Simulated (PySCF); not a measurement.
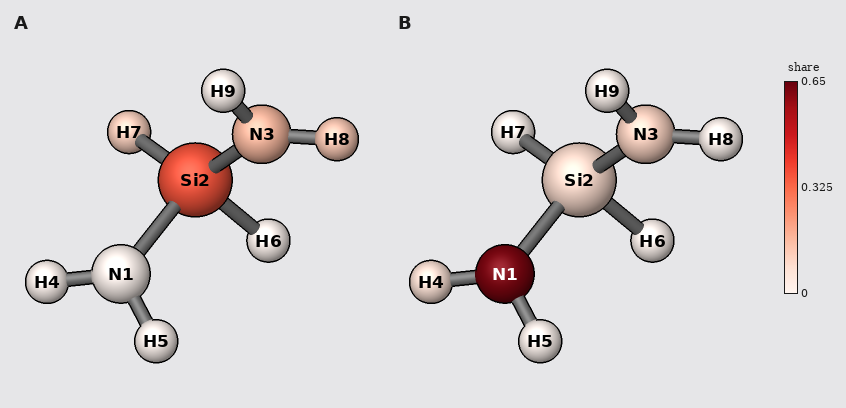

Each panel colours the atoms by their Löwdin share in one orbital (up to four of the largest shares; other atoms are shown as zero). Geometry: a frame of a GFN2-xTB molecular-dynamics simulation, not a minimum. Method: PBE0/def2-SVPD (PySCF 2.14.0).

### The panels show the HOMO, LUMO, in some order. Which is which?

A: LUMO, 0.14 eV; Si2 0.36, N3 0.16, H8 0.13, H7 0.11
B: HOMO, −6.67 eV; N1 0.62, N3 0.10, Si2 0.09, H4 0.07

The TDDFT PBE0/def2-SVPD run behind this (9 atoms in its input) took 13 s of wall time on one thread (processor not recorded).
